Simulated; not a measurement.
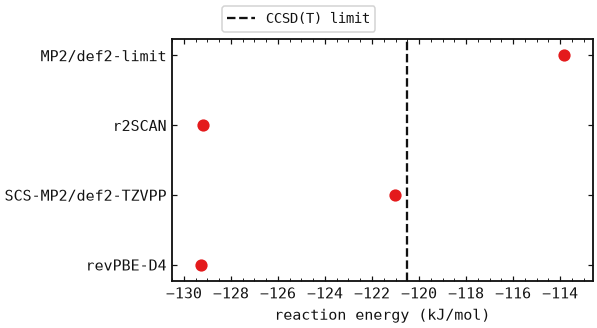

Electronic reaction energy of CH₅NSZn (C[S][Zn][NH2]) + CH₄BBr (BCBr) → CH₄SZn (C[S][ZnH]) + CH₅BBrN (NBCBr) (SMILES in brackets) at several levels (functionals in def2-TZVPP unless a basis is named), isolated molecules at PBE0-D4 triple-zeta geometries, minima by their frequencies, no zero-point or thermal terms. The line is frozen-core CCSD(T) at the basis limit (MP2 extrapolated from triple and quadruple zeta, plus CCSD(T) less MP2 in a smaller set). Choice of cores on heavy atoms: Zn/Cu 3s3p. No dispersion term is added to r2SCAN. The distance of SCS-MP2/def2-TZVPP to the limit includes basis error. The limit lies 4.2 kJ/mol from CCSD(T)/def2-TZVPP, so the line itself is uncertain by a part of that.

### What do zero-point energy and temperature add?

Zero-point change 2.4 kJ/mol; at 298.15 K and 1 bar the CCSD(T) limit plus thermal terms gives an enthalpy of reaction of −120.3 and a free energy of −116.8 kJ/mol (harmonic PBE0-D4 modes, ideal gas).

### What range do the values span, the line included?

From −129.3 kJ/mol (revPBE-D4) to −113.8 kJ/mol (MP2/def2-limit).

Note: no scalar relativity up to krypton; outer-core shells are correlated without core-valence functions, which makes the correlated values less sure; one conformer of each flexible molecule.
